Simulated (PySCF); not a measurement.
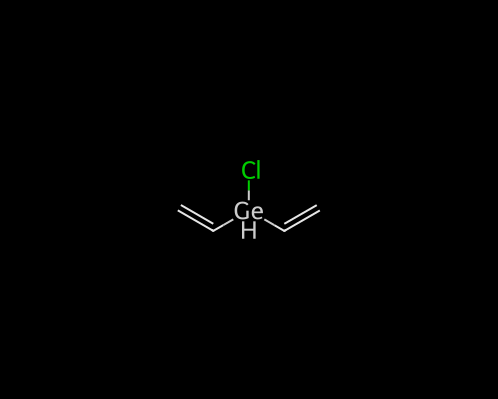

Structural formula above. The computed structure is the end point of a PBE0-D3(BJ)/def2-SVP optimisation. No frequency run is at hand to confirm it as a minimum.

Describe the 3D structure.

Formula C₄H₇ClGe. SMILES: `C=[CH][GeH]([Cl])[CH]=C`. Among its groups: alkene. Coordination: 4 C trigonal planar; 1 Ge tetrahedral.

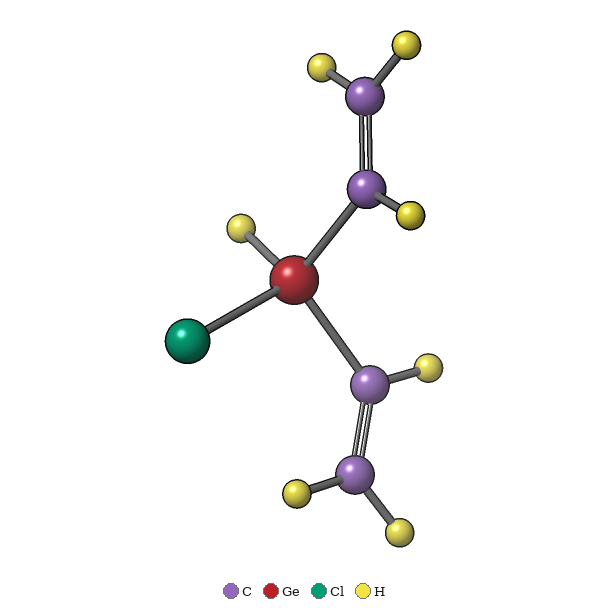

Cost: the PBE0-D3(BJ)/def2-SVP geometry optimisation behind this (13 atoms in its input) took 99 s of wall time on one thread (processor not recorded).
